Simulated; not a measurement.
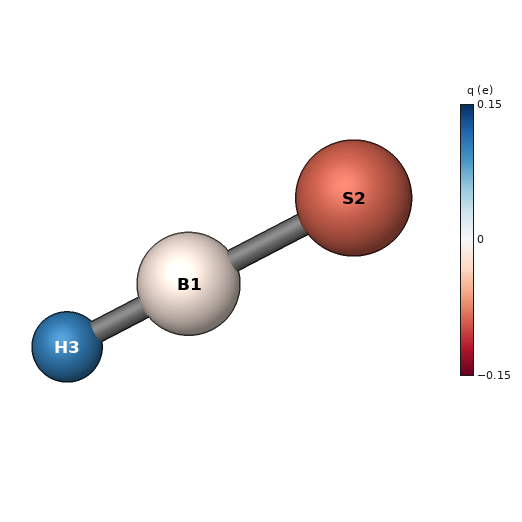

Atoms are coloured by their Mulliken charges. The computed structure is the end point of a PBE0-D4/def2-TZVP optimisation. Level of theory: RKS PBE0-D4/def2-TZVP.

Give the Mulliken charges atom by atom.

| atom | value (e) |
| --- | --- |
| B1 | −0.02 |
| S2 | −0.09 |
| H3 | 0.10 |

Mulliken values depend strongly on the basis set and can even reverse the polarity of a bond.

A run of the PBE0-D4/def2-TZVP relaxation behind this (3 atoms in its input) took 1.2 s of wall time on 4 threads of Arm Neoverse V1. The host was shared, so the time is rough. The program was a development build.
